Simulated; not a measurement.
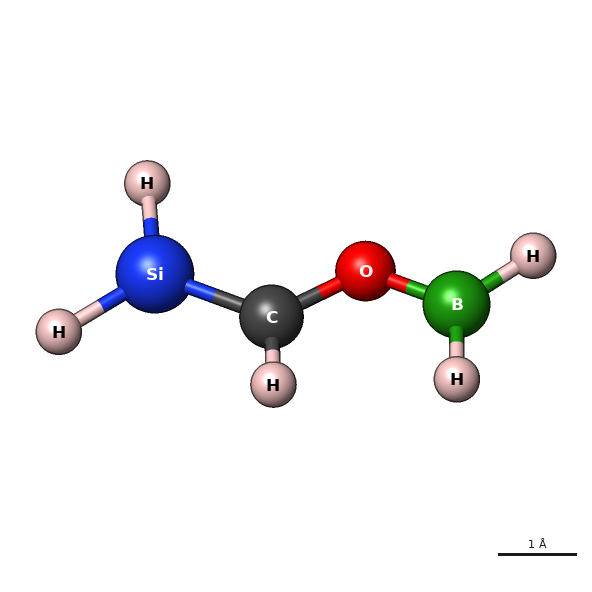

Source: calculation with the program.

A ball-and-stick model of a molecule. Every bond is drawn as one stick, whatever its order.

Identify the structure.

It has 9 atoms: 1 carbon, 5 hydrogen, 1 boron, 1 oxygen and 1 silicon (CH₅BOSi). The point group is Cs. All atoms lie on one plane. Coordination: 1 B trigonal planar; 1 O bent; 1 C trigonal planar; 1 Si trigonal planar.

The run behind this (9 atoms in its input) needed 15 s (wall time) on 2 threads of Arm Neoverse V1. The host was shared, so the time is rough. The program was a development build.
